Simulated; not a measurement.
**InAs monolayer under uniaxial strain along the armchair direction, normal to a, with the width clamped**

Aim: how do the optical modes of InAs monolayer shift and split under this strain?

Program: an electronic-structure code. Level of theory: DFT PBE, scalar-relativistic, plane waves, PAW; PAW set soft_1. Results are calculated unless marked as measured.

## (1) Starting point

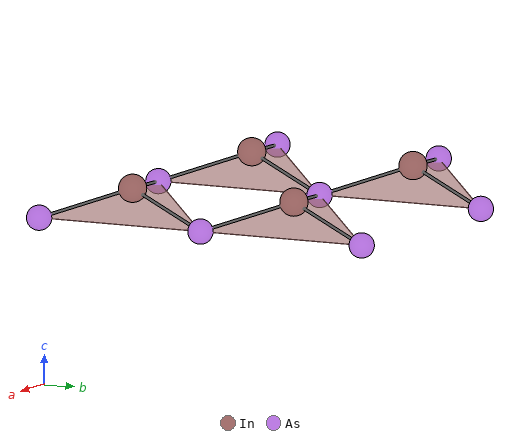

Start, viewed from a free direction; indium brown, arsenic purple. 2×2×1 cells are drawn. Some periodic images of atoms are drawn too.

The cell holds 2 atoms: 1 In and 1 As. Its edges and angles: a = 4.360 Å, b = 4.360 Å, c = 25.000 Å, α = 90.0°, β = 90.0°, γ = 120.0°. Vacuum lies along c. The height across the vacuum is the one that the program set for its solve, not the one typed.

## (2) Bringing the structure to rest

The cell and atoms are relaxed, since residual forces and stress would shift the frequencies. The program lengthens the typed cell of 20.0 Å along the normal to 25.0 Å, as its cut-off of the electrostatics needs, and moves no atom.

File input.yaml:

```yaml
crystal:
  lattice:
    - [4.36, 0.0, 0.0]
    - [-2.18, 3.77587, 0.0]
    - [0.0, 0.0, 20.0]
  atoms:
    - { symbol: In, position: [0.333333, 0.666667, 0.515] }
    - { symbol: As, position: [0.666667, 0.333333, 0.485] }
  periodic: [true, true, false]
kpoints:
  mp_grid: { grid: [9, 9, 1] }
hamiltonian:
  xc: pbe
  pseudopotentials: { kind: paw, paw: { folder: soft_1 } }
scf:
  occupations: { method: gaussian, width: 0.02 }
output:
  forces: true
  stress: true
  eigenvalues: true
  write_density: true
  write_potential: true
  elf: true
  volumetric_format: npy
relax:
  adjacent_minimum: "off"
  f_tol: 0.005
  max_steps: 80
  cell: { stress_2d_tol: 0.02 }
```

Started as:

```
> dft run input.yaml --threads 8 --pin off --max-ram 16384MiB --backend cpu --events-out ev --progress --plain --runs-dir out
```

Numbers of over 12 decimals in the logs are rounded to 6 here.

The program printed:

```text
Warning: crystal.periodic: the lattice vector that does not repeat stood 0.000° off the slab's normal, 20.000 Å along it as the deck builds it. The run solves the slab on a vector along the normal, 25.000 Å long, with every atom where it was (on the deck's vector they left 19.40 Å outside them, and the widest stretch free of ions among them is 0.60 Å). A fractional position that the run reports is one of the run's ce [...]
Warning: the atoms were moved onto the symmetric positions of the space group found under crystal.symmetry.tolerance 1.0e-5 (fractional; no operation is sought that the atoms, as they stand in a round, miss by more than twice it, and no atom is moved by as much as it), and the run uses the moved positions. Before a round's move an operation carried an atom to 4.36e-6 Å from where it should land, the largest such dist [...]
crystal.periodic: the lattice vector that does not repeat stood 0.000° off the slab's normal, 20.000 Å along it as the deck builds it. The run solves the slab on a vector along the normal, 25.000 Å long, with every atom where it was (on the deck's vector they left 19.40 Å outside them, and the widest stretch free of ions among them is 0.60 Å). A fractional position that the run reports is one of the run's cell, which [...]
Engine: dft, x86_64-unknown-linux-gnu
Pseudopotentials: kind: paw
Pseudopotential: In, paw, valence charge 13, recommended cutoff 420 eV (normal), soft_1/In.paw
Pseudopotential: As, paw, valence charge 15, recommended cutoff 420 eV (normal), soft_1/As.paw
Functional definition: PBE
  parameter kappa = 0.804
  parameter beta = 0.066725
  exchange = pbe_x(kappa = kappa, mu = beta*pi^2/3)
  correlation = pbe_c(beta = beta)
Crystal: 2 atoms, lattice volume = 411.570 Å³
Basis set: ecut = 420 eV, 8081 PW (Γ), exchange–correlation on 60×60×360 points (8 copies of the dense FFT grid, shifted against one another)
Bands: 18, of which v1, the nominal top of the filled ones, is band 14 counted from 1 (13 counted from 0)
Symmetry: 6 space group operations
Space group: P3m1 (ITA 156), of the structure as read, at distance tolerance 7.4e-5 Å
k-points: 12 of 81 (time reversal used)
Non-local potential: In, projectors of the file, l = 0: 2, l = 1: 2, l = 2: 2, l = 3: 1
Non-local potential: As, projectors of the file, l = 0: 2, l = 1: 2, l = 2: 3, l = 3: 1
PAW form: soft (Blöchl's): semilocal exchange-correlation on the pseudo side does not see the compensation charge
PAW one-centre angular grid: In, 590 points (default); XC on 64 Gauss nodes
PAW one-centre angular grid: As, 590 points (default); XC on 64 Gauss nodes
Initial density: superposition of atomic densities (neutral atoms: chi_scale 0, normalization atom)
Initial wavefunctions: pseudopotential atomic-orbital guess
Functional: x = pbe(κ = 0.804, μ = 0.219515), c = pbe(β = 0.066725)
SCF iter   1: F=—  HF=-10454.172411 eV  |F-HF|=—  |Δ(HF+E_count)|=         —  Δρ=1.26e-2  dr2=1.74e0  ethr=3.10e-3  ⟨swp⟩=9.8  Hψ=1540  notcnv=0
preconditioner: auto → Resta (q_TF=auto, 1.743 Å⁻¹)  ε∞=1.3  [insulator: Δε(μ)=0.942 eV  Ē_g=13.595 eV  σ=0.020 eV  W_gap=1.00  n_scr=42 (ndim 8)  ℏωp=7.8 eV  f_vac=0.786  D(μ)=0.00/eV (n_scr^D=0)  ε∞_Penn≈1.3  vacuum switching on, ρ_ref=1.3e-2 e/Å³]
SCF iter   2: F=—  HF=-10453.891751 eV  |F-HF|=—  |Δ(HF+E_count)|=   2.81e-1  Δρ=7.11e-3  dr2=8.76e-1  ethr=3.10e-3  ⟨swp⟩=4.5  Hψ=559  notcnv=0
SCF iter   3: F=—  HF=-10453.754984 eV  |F-HF|=—  |Δ(HF+E_count)|=   1.37e-1  Δρ=3.81e-3  dr2=1.24e-1  ethr=3.10e-3  ⟨swp⟩=4.4  Hψ=650  notcnv=0
SCF iter   4: F=—  HF=-10453.736766 eV  |F-HF|=—  |Δ(HF+E_count)|=   1.82e-2  Δρ=1.51e-3  dr2=1.04e-2  ethr=4.44e-4  ⟨swp⟩=4.2  Hψ=464  notcnv=0
SCF iter   5: F=—  HF=-10453.736612 eV  |F-HF|=—  |Δ(HF+E_count)|=   1.55e-4  Δρ=3.47e-4  dr2=3.64e-4  ethr=3.71e-5  ⟨swp⟩=4.3  Hψ=458  notcnv=0
SCF iter   6: F=—  HF=-10453.736739 eV  |F-HF|=—  |Δ(HF+E_count)|=   1.28e-4  Δρ=9.02e-5  dr2=4.96e-5  ethr=1.30e-6  ⟨swp⟩=2.9  Hψ=462  notcnv=0
SCF iter   7: F=—  HF=-10453.736760 eV  |F-HF|=—  |Δ(HF+E_count)|=   2.06e-5  Δρ=2.61e-5  dr2=2.11e-6  ethr=1.77e-7  ⟨swp⟩=2.6  Hψ=421  notcnv=0
SCF iter   8: F=—  HF=-10453.736761 eV  |F-HF|=—  |Δ(HF+E_count)|=   1.45e-6  Δρ=8.09e-6  dr2=3.00e-7  ethr=7.55e-9  ⟨swp⟩=2.9  Hψ=358  notcnv=0
iter 9 did not close the SCF: its close was put off until two iterations running show no level that it waits for move by more than its bar (scf_convergence_deferred on its scf_iter line)
SCF iter   9: F=-10453.736761 eV  HF=-10453.736761 eV  |F-HF|=3.65e-9  |Δ(HF+E_count)|=   1.14e-7  Δρ=8.58e-7  dr2=3.16e-9  ethr=3.57e-10  ⟨swp⟩=18.0  Hψ=2034  notcnv=0
iter 10 did not close the SCF: its close was put off until two iterations running show no level that it waits for move by more than its bar (scf_convergence_deferred on its scf_iter line)
SCF iter  10: F=-10453.736761 eV  HF=-10453.736761 eV  |F-HF|=6.13e-10  |Δ(HF+E_count)|=   4.93e-9  Δρ=3.65e-7  dr2=4.79e-10  ethr=1.13e-11  ⟨swp⟩=7.2  Hψ=1372  notcnv=0
SCF iter  11: F=-10453.736761 eV  HF=-10453.736761 eV  |F-HF|=6.91e-11  |Δ(HF+E_count)|=  8.06e-10  Δρ=9.39e-8  dr2=8.84e-11  ethr=1.71e-12  ⟨swp⟩=6.7  Hψ=1375  notcnv=0
SCF 1 converged in 11 iterations: F = -10453.736761 eV  dr2 = 8.84e-11
  greatest PAW one-centre occupation: 0.999 electrons in one spin orbital (limit 2), on the As atom at site 1 (counted from 0), in its partial waves of l = 2
relax step   1: F+E_penalty+E_count = -10453.73676148 eV  Δ(F+E_penalty+E_count) = +0.000e0 eV  max|allowed force component| = 1.260e-1 eV/Å  Δτ_max = 0.0000 Å  P = +0.182 N/m  Ω = 411.570 Å³  fix = [c, alpha, beta]  reactions: c +0.000 N/m  (11 SCF iters, dr2 threshold 1.00e-7 eV, accepted)
Crystal: 2 atoms, lattice volume = 411.273 Å³
Initial density: handed on by an earlier stage of this run
Initial wavefunctions: those handed on with the density
iter 1 solved again at ethr=9.03e-6 eV; its pass at ethr=3.10e-3 eV (dr2=2.53e-3 eV) is discarded
SCF iter   1: F=—  HF=-10453.740931 eV  |F-HF|=—  |Δ(HF+E_count)|=         —  Δρ=7.43e-4  dr2=2.45e-3  ethr=9.03e-6  ⟨swp⟩=3.0  Hψ=1558  notcnv=0
preconditioner: auto → Resta (q_TF=auto, 1.743 Å⁻¹)  ε∞=1.3  [insulator: Δε(μ)=0.818 eV  Ē_g=13.670 eV  σ=0.020 eV  W_gap=1.00  n_scr=42 (ndim 8)  ℏωp=7.8 eV  f_vac=0.800  D(μ)=0.00/eV (n_scr^D=0)  ε∞_Penn≈1.3  vacuum switching on, ρ_ref=1.4e-2 e/Å³]
SCF iter   2: F=—  HF=-10453.740177 eV  |F-HF|=—  |Δ(HF+E_count)|=   7.53e-4  Δρ=3.15e-4  dr2=3.07e-4  ethr=8.76e-6  ⟨swp⟩=2.2  Hψ=313  notcnv=0
SCF iter   3: F=—  HF=-10453.740126 eV  |F-HF|=—  |Δ(HF+E_count)|=   5.09e-5  Δρ=8.19e-5  dr2=1.12e-4  ethr=1.10e-6  ⟨swp⟩=3.8  Hψ=513  notcnv=0
SCF iter   4: F=—  HF=-10453.740141 eV  |F-HF|=—  |Δ(HF+E_count)|=   1.47e-5  Δρ=4.41e-5  dr2=3.79e-5  ethr=4.00e-7  ⟨swp⟩=2.8  Hψ=324  notcnv=0
SCF iter   5: F=—  HF=-10453.740136 eV  |F-HF|=—  |Δ(HF+E_count)|=   4.93e-6  Δρ=1.88e-5  dr2=8.98e-7  ethr=1.35e-7  ⟨swp⟩=2.4  Hψ=261  notcnv=0
SCF iter   6: F=-10453.740137 eV  HF=-10453.740137 eV  |F-HF|=7.21e-8  |Δ(HF+E_count)|=   5.44e-7  Δρ=4.44e-6  dr2=1.72e-7  ethr=7.14e-10  ⟨swp⟩=17.2  Hψ=2079  notcnv=0
SCF 2 converged in 6 iterations: F = -10453.740137 eV  dr2 = 1.72e-7
relax step   2: F+E_penalty+E_count = -10453.74013665 eV  Δ(F+E_penalty+E_count) = -3.375e-3 eV  max|allowed force component| = 3.845e-2 eV/Å  Δτ_max = 0.0367 Å  P = -0.018 N/m  Ω = 411.273 Å³  energy of the carried Pulay correction = +6.153e-6 eV  fix = [c, alpha, beta]  reactions: c -0.000 N/m  (6 SCF iters, dr2 threshold 2.00e-7 eV, accepted)
Crystal: 2 atoms, lattice volume = 411.638 Å³
iter 1 solved again at ethr=5.91e-7 eV; its pass at ethr=3.10e-3 eV (dr2=1.65e-4 eV) is discarded
SCF iter   1: F=—  HF=-10453.740471 eV  |F-HF|=—  |Δ(HF+E_count)|=         —  Δρ=1.84e-4  dr2=1.56e-4  ethr=5.91e-7  ⟨swp⟩=3.9  Hψ=1579  notcnv=0
preconditioner: auto → Resta (q_TF=auto, 1.743 Å⁻¹)  ε∞=1.3  [insulator: Δε(μ)=0.796 eV  Ē_g=13.648 eV  σ=0.020 eV  W_gap=1.00  n_scr=42 (ndim 8)  ℏωp=7.8 eV  f_vac=0.801  D(μ)=0.00/eV (n_scr^D=0)  ε∞_Penn≈1.3  vacuum switching on, ρ_ref=1.4e-2 e/Å³]
SCF iter   2: F=—  HF=-10453.740421 eV  |F-HF|=—  |Δ(HF+E_count)|=   4.98e-5  Δρ=8.15e-5  dr2=2.40e-5  ethr=5.57e-7  ⟨swp⟩=2.1  Hψ=269  notcnv=0
SCF iter   3: F=—  HF=-10453.740446 eV  |F-HF|=—  |Δ(HF+E_count)|=   2.54e-5  Δρ=3.15e-5  dr2=2.95e-5  ethr=8.56e-8  ⟨swp⟩=3.0  Hψ=402  notcnv=0
SCF iter   4: F=—  HF=-10453.740442 eV  |F-HF|=—  |Δ(HF+E_count)|=   4.72e-6  Δρ=1.08e-5  dr2=1.38e-6  ethr=8.56e-8  ⟨swp⟩=2.7  Hψ=282  notcnv=0
SCF iter   5: F=-10453.740442 eV  HF=-10453.740442 eV  |F-HF|=1.30e-8  |Δ(HF+E_count)|=   6.10e-8  Δρ=4.28e-6  dr2=5.58e-8  ethr=3.30e-10  ⟨swp⟩=14.5  Hψ=2264  notcnv=0
SCF 3 converged in 5 iterations: F = -10453.740442 eV  dr2 = 5.58e-8
relax step   3: F+E_penalty+E_count = -10453.74044165 eV  Δ(F+E_penalty+E_count) = -3.050e-4 eV  max|allowed force component| = 3.439e-3 eV/Å  Δτ_max = 0.0091 Å  P = +0.012 N/m  Ω = 411.638 Å³  energy of the carried Pulay correction = -1.411e-6 eV  fix = [c, alpha, beta]  reactions: c +0.000 N/m  (5 SCF iters, dr2 threshold 9.24e-8 eV, accepted)
Initial wavefunctions: pseudopotential atomic-orbital guess (no wavefunctions were taken with the density)
iter 1 solved again at ethr=1.69e-7 eV; its pass at ethr=3.10e-3 eV (dr2=4.73e-5 eV) is discarded
SCF iter   1: F=—  HF=-10453.740415 eV  |F-HF|=—  |Δ(HF+E_count)|=         —  Δρ=4.21e-6  dr2=5.45e-8  ethr=1.69e-7  ⟨swp⟩=5.9  Hψ=2439  notcnv=0
preconditioner: auto → Resta (q_TF=auto, 1.743 Å⁻¹)  ε∞=1.3  [insulator: Δε(μ)=0.789 eV  Ē_g=13.657 eV  σ=0.020 eV  W_gap=1.00  n_scr=42 (ndim 8)  ℏωp=7.8 eV  f_vac=0.801  D(μ)=0.00/eV (n_scr^D=0)  ε∞_Penn≈1.3  vacuum switching on, ρ_ref=1.4e-2 e/Å³]
SCF iter   2: F=—  HF=-10453.740442 eV  |F-HF|=—  |Δ(HF+E_count)|=   2.76e-5  Δρ=2.20e-6  dr2=2.28e-8  ethr=1.95e-10  ⟨swp⟩=3.8  Hψ=506  notcnv=0
SCF iter   3: F=—  HF=-10453.740442 eV  |F-HF|=—  |Δ(HF+E_count)|=   1.01e-8  Δρ=1.16e-6  dr2=2.35e-8  ethr=8.14e-11  ⟨swp⟩=3.1  Hψ=349  notcnv=0
SCF iter   4: F=—  HF=-10453.740442 eV  |F-HF|=—  |Δ(HF+E_count)|=  8.22e-10  Δρ=2.29e-7  dr2=4.35e-10  ethr=8.14e-11  ⟨swp⟩=2.6  Hψ=287  notcnv=0
SCF iter   5: F=—  HF=-10453.740442 eV  |F-HF|=—  |Δ(HF+E_count)|=  1.38e-10  Δρ=8.34e-8  dr2=2.54e-11  ethr=1.55e-12  ⟨swp⟩=3.6  Hψ=453  notcnv=0
SCF iter   6: F=-10453.740442 eV  HF=-10453.740442 eV  |F-HF|=3.64e-11  |Δ(HF+E_count)|=  3.64e-12  Δρ=1.90e-8  dr2=1.38e-12  ethr=1.00e-12  ⟨swp⟩=9.4  Hψ=1448  notcnv=0
SCF 4 converged in 6 iterations: F = -10453.740442 eV  dr2 = 1.38e-12
relax step   4: F+E_penalty+E_count = -10453.74044222 eV  Δ(F+E_penalty+E_count) = -5.636e-7 eV  max|allowed force component| = 3.365e-3 eV/Å  Δτ_max = 0.0000 Å  P = +0.011 N/m  Ω = 411.638 Å³  fix = [c, alpha, beta]  reactions: c +0.000 N/m  stress off target by 1.15e-2 N/m on what of the cell is left free  SCF on the basis re-selected at this cell (its energy is not comparable with the rows above)  (6 SCF iters)
basis re-selected at this cell: Δ(F+E_penalty+E_count) = -5.636e-7 eV, ΔP = -0.000 N/m vs the last step (what re-selecting the basis moved, of the pressure what is left beyond the Pulay correction that the steps carried, after the strain that the cell walked since its last selection, with what the two solves' SCF thresholds leave and, on support functions, any second-order correction that the steps lacked; it is no m [...]
SCF converged after 6 iterations
Free energy (F): -10453.740442 eV
Harris-Foulkes:  -10453.740442 eV  (|F-HF|=3.64e-11)
Internal energy: -10453.740442 eV  (E = F + TS)
E sigma→0 (E₀):  -10453.740442 eV
Fermi energy:    -4.644206 eV
--- Per-component energies (eV) ---
  E_band       = -655.766935
  E_kinetic    = 313.534470
  E_local      = -27311.407915  (includes V_loc(G=0)·N_el)
  E_nonlocal   = -66.465949
  E_hartree    = 13478.988596
  E_xc         = -212.018891
  E_vxc        = -161.151698  (∫ρ·V_xc dr)
  E_paw        = -6221.946369  (= ΣΔE_a)
  E_vpaw       = -388.253148  (= ΣTr[D̂ρ^β])
  E_aug_tail   = 0.000147  (compensation charges beyond the density's cutoff)
  E_ewald      = 9565.575470
  E_smearing   = -0.000000  (= −TS)
  E_closure    = -0.000000  (closes the sum)
  Σ components = -10453.740442   (vs F -10453.740442, Δ=0.00e0)
--- Forces (eV/Å), atoms counted from 1 ---
  atom   1  In     0.00000000    -0.00000000     0.00336475
  atom   2  As     0.00000000     0.00000000    -0.00336487
  max |Σ_I F_I| component: 1.21e-7 eV/Å
--- 2D stress c σ (N/m, compression-positive) ---
        0.011496       0.000000       0.000000
        0.000000       0.011496      -0.000000
        0.000000      -0.000000       0.000000
  P = ½ c Tr σ = 0.0115 N/m
--- Band table (eV; the first three rows and the last of 12) ---
  k-point 0: bands = [... 10 lower, -15.3744, -7.2609, -5.0486, -5.0486, -4.2496, -1.7943 (-1.7944°), -0.2458, -0.0642]
  k-point 1: bands = [... 10 lower, -15.2826, -7.4070, -5.8792, -5.2365, -3.3645, -1.6800 (-1.6800°), -0.3397, -0.1140]
  k-point 2: bands = [... 10 lower, -15.0250, -8.1999, -6.1619, -5.6391, -2.8154, -1.6670 (-1.6670°), -0.2312, 0.2615]
  k-point 11: bands = [... 10 lower, -14.1605, -10.0072, -7.5610, -5.0392, -3.2191, 0.0919, 0.6092, 1.1705]
  ° read free of the cell's end (the report's vacuum.weakly_bound_levels)
--- Relaxed structure (3 steps of the walk, 3 accepted, 1 SCFs on fresh bases) ---
  F+E_penalty+E_count = -10453.74044222 eV   max|allowed force component| = 3.365e-3 eV/Å   (the final SCF, on the basis selected at the relaxed cell)
  cell:  # Å, volume = 411.6379 Å³
    - [4.360360, 0.0, 0]
    - [-2.180180, 3.776183, 0]
    - [0, 0, 25.0]
  atoms:
    - { symbol: In, position: [0.333333, 0.666667, 0.413104] }
    - { symbol: As, position: [0.666667, 0.333333, 0.386896] }
```

Elapsed: 4.3 s, on 8 threads of INTEL XEON PLATINUM 8581C at 2.30GHz (Emerald Rapids), shared host; peak memory 0.93 GiB.

Step by step:

| step | energy less that of the first step (eV) | largest force component (eV/Å) | volume (Å³) |
| --- | --- | --- | --- |
| 1 | 0.0000 | 0.1260 | 411.57 |
| 2 | -0.0034 | 0.0384 | 411.27 |
| 3 | -0.0037 | 0.0034 | 411.64 |
| 4* | -0.0037 | 0.0034 | 411.64 |

Relaxation steps marked * repeat the geometry before them on a plane-wave basis chosen anew for their cell, so energy and pressure can jump there.

The run keeps the 6 symmetry operations that it works with, so distortions that break them were not tested.

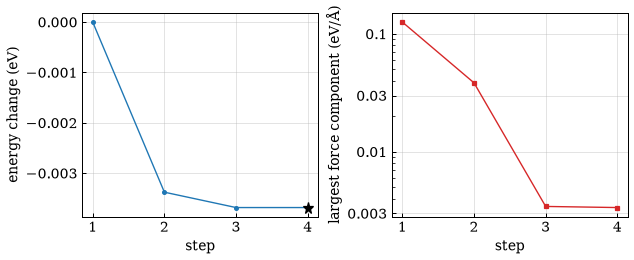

Energy and largest force along the relaxation. Stars mark steps on a basis chosen anew.

| cell as run | before | after | change |
| --- | --- | --- | --- |
| a (Å) | 4.360 | 4.360 | +0.0 % |
| b (Å) | 4.360 | 4.360 | +0.0 % |

The atoms that moved most (Å, along periodic axes as changes of fractional coordinates times the final cell, across vacuum about the mean position):

| atom | dx | dy | dz | length |
| --- | --- | --- | --- | --- |
| In1 | 0.000 | 0.000 | 0.028 | 0.028 |
| As2 | 0.000 | 0.000 | -0.028 | 0.028 |

The relaxed structure:

```
In As
1.0
     4.36036    0.00000    0.00000
    -2.18018    3.77618    0.00000
     0.00000    0.00000   25.00000
In As
1 1
Direct
  0.33333 0.66667 0.41310
  0.66667 0.33333 0.38690
```

Numbers from this step:

| Item | Value |
| --- | --- |
| gap on the k-mesh | 0.7896 eV |
| area per atom | 8.233 Å² |

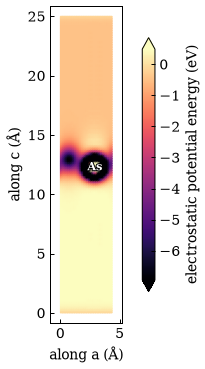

Electrostatic potential energy in the ac plane at fractional y = 0.333, with atoms of As within 0.2 Å of it. With pseudopotentials it is smooth inside the atoms' cores, unlike the true potential.

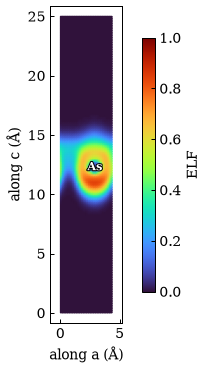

ELF in the ac plane at fractional y = 0.333, with atoms of As within 0.2 Å of it. It is the smooth field of the valence electrons, not physical close to the nuclei.

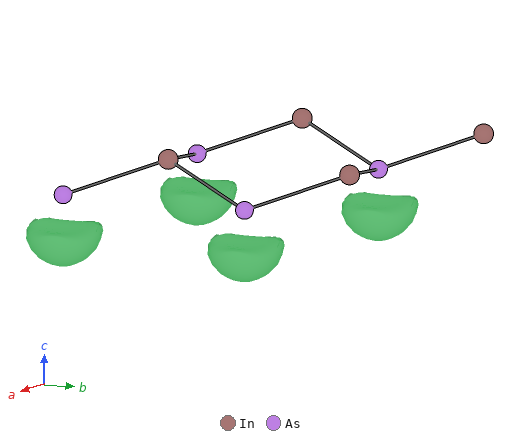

Surface of ELF = 0.76. 2×2×1 cells are drawn.

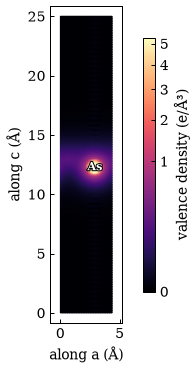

Valence density in the ac plane at fractional y = 0.333, with atoms of As within 0.2 Å of it. It is the smooth field of the valence electrons, not physical close to the nuclei. The colour scale is stretched toward low values.

The cell grew by 0.0 % in its periodic edges. From the first step to the last the energy fell by 0.004 eV, across changes of basis, and the largest move was 0.028 Å (In1 and 1 other atom alike).

## (3) Tight relaxation

Phonons need small forces and stress, so the relaxation is finished with tight tolerances on 9×9×1 k points.

input.yaml, the sections that differ from step 2:

```yaml
crystal:
  lattice:
    - [4.3603600456, 0.0, 0.0]
    - [-2.1801800228, 3.7761825691, 0.0]
    - [0.0, 0.0, 25.0]
  atoms:
    - { symbol: In, position: [0.3333333333, 0.6666666667, 0.4131041038] }
    - { symbol: As, position: [0.6666666667, 0.3333333333, 0.3868958962] }
  periodic: [true, true, false]
scf:
  occupations: { method: fixed }
relax:
  adjacent_minimum: "off"
  f_tol: 0.001
  max_steps: 60
  cell: { stress_2d_tol: 0.002 }
# kpoints, hamiltonian, output: as in step 2
```

The program printed:

```text
[...]
Crystal: 2 atoms, lattice volume = 411.638 Å³
Basis set: ecut = 420 eV, 8081 PW (Γ), exchange–correlation on 60×60×360 points (8 copies of the dense FFT grid, shifted against one another)
Bands: 18, of which v1, the nominal top of the filled ones, is band 14 counted from 1 (13 counted from 0)
Symmetry: 6 space group operations
[...]
k-points: 12 of 81 (time reversal used)
[...]
° read free of the cell's end (the report's vacuum.weakly_bound_levels)
--- Relaxed structure (3 steps of the walk, 3 accepted, 1 SCFs on fresh bases) ---
[...]
cell:  # Å, volume = 411.7309 Å³
    - [4.360853, 0, 0]
    - [-2.180426, 3.776609, 0]
    - [0, 0, 25.0]
  atoms:
    - { symbol: In, position: [0.333333, 0.666667, 0.413127] }
    - { symbol: As, position: [0.666667, 0.333333, 0.386873] }
[key lines of the parts left out:]
SCF converged after 7 iterations
Free energy (F): -10453.740447 eV
Fermi energy:    -5.039181 eV
P = ½ c Tr σ = 0.0012 N/m
```

It took 4.1 s on 8 threads; peak memory 0.95 GiB; 27 s of CPU time.

Little changed from the start: no atom moved by 0.005 Å and no cell edge by 0.1 %.

This step gave:

```yaml
gap_on_the_k_mesh: 0.7909 eV
area_per_atom: 8.235 Å²
```

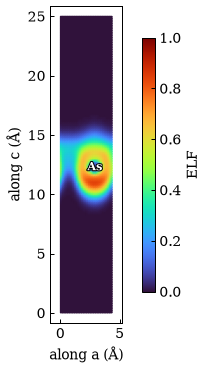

ELF in the ac plane at fractional y = 0.333, with atoms of As within 0.2 Å of it. It is the smooth field of the valence electrons, not physical close to the nuclei.

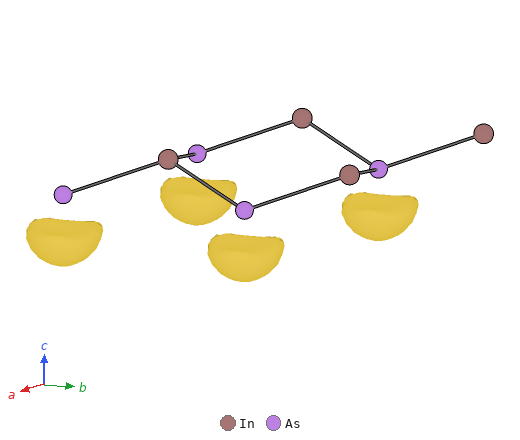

Surface of ELF = 0.76. 2×2×1 cells are drawn.

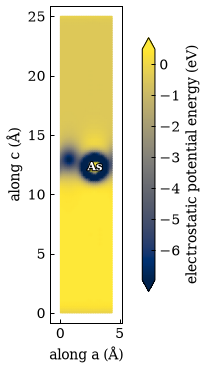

Electrostatic potential energy in the ac plane at fractional y = 0.333, with atoms of As within 0.2 Å of it. With pseudopotentials it is smooth inside the atoms' cores, unlike the true potential.

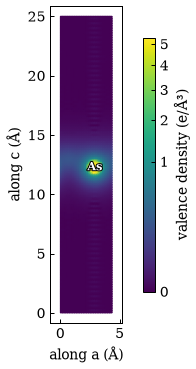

Valence density in the ac plane at fractional y = 0.333, with atoms of As within 0.2 Å of it. It is the smooth field of the valence electrons, not physical close to the nuclei. The colour scale is stretched toward low values.

The largest force component left is 0.11 meV/Å, within the tolerances set.

(Part 1 of 2 ends here.)

[Logs are printed without paths, hosts, clocks, repeated set-up lines and the standing remarks that a program may print on its own settings, such as how far it seeks lower states.]

[Hosts, paths, dates, database ids (printed as entryN), source tags and the programs' standing remarks are cut or masked in the printed files.]
